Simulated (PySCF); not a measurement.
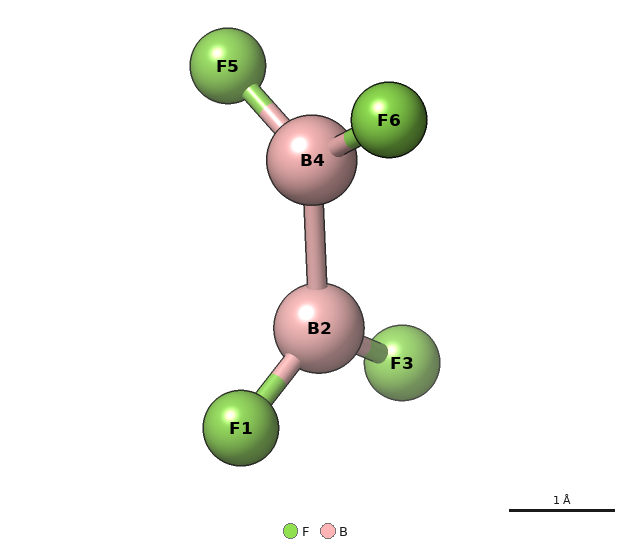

Orthographic view. Distant atoms are faded towards the background colour. The geometry was computed by an optimisation with PBE0-D3(BJ)/def2-SVP. No frequency run is at hand to confirm it as a minimum.

Write a Z-matrix (Å, degrees) in the order of the atom numbers, with these reference atoms: 2 to 1; 3 to 2, 1; 4 to 2, 1, 3; 5 to 4, 2, 1; 6 to 4, 5, 2.

```
F  
B    1   1.317
F    2   1.317   1   116.8
B    2   1.719   1   121.3   3   179.9
F    4   1.317   2   121.6   1   -92.7
F    4   1.317   5   116.8   2  -179.6
```

Cost: the PBE0-D3(BJ)/def2-SVP geometry optimisation behind this (6 atoms in its input) took 30 s on one thread of Intel Xeon Platinum 8259CL, with a peak memory of 0.35 GiB. The host was shared, so the time is rough.
